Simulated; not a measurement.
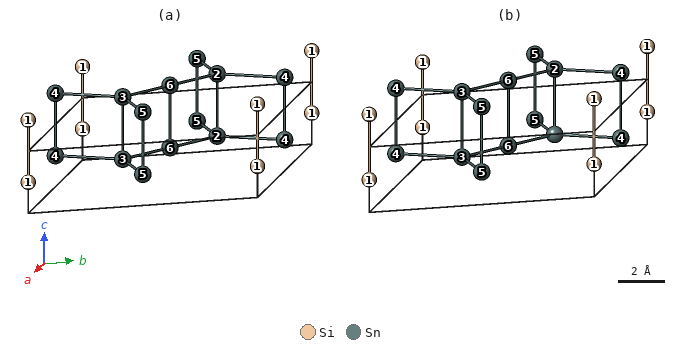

The structure of solid SiSn₅ (a generated structure, set up in P6/mmm) (coarse preliminary run) before (left) and after (right) a relaxation, at one scale.

The picture is a ball-and-stick view of the cell of the calculation, repeated 1 × 1 × 2 with one cell outlined, seen slightly off an axis.

These are results of DFT PBE, scalar-relativistic, plane waves, PAW, not measurements. (plane-wave cutoff 420 eV; k-point mesh 3 × 3 × 6; occupations gaussian; smearing width 0.1 eV; no spin polarisation; cell and atoms relaxed; force threshold 0.04 eV/Å; at most 70 steps)

Describe what moved and what it gained.

The energy falls by 0.263 eV per cell of the calculation in 1 accepted move (2 points after the start). All forces vanish by symmetry, so only the cell relaxes. Pressure: 1.03 GPa at the start and −0.18 GPa at the end. The SCF was repeated once at an unchanged geometry on a basis and grid sized afresh for the cell, which shifted the energy by 0.8 meV per cell of the calculation at most. No atom moves by more than 0.005 Å relative to the cell. The drawn cell changes as follows: a = b 10.467 → 10.267 Å (−1.9 %), c 2.796 → 2.932 Å (+4.9 %); the volume changes by +0.9 %. Among the contacts that change: Sn2–Sn2 2.796 → 2.932 Å, Si1–Si1 2.796 → 2.932 Å, Sn2–Sn4 3.022 → 2.964 Å. The space group stays P6/mmm (No. 191). Cost: 25 s on 1 thread of Arm Neoverse V2, with other jobs on the host, peak memory 0.5 GiB.

Limits of the set-up: the k-point mesh may be coarse for a cell with partly filled bands.
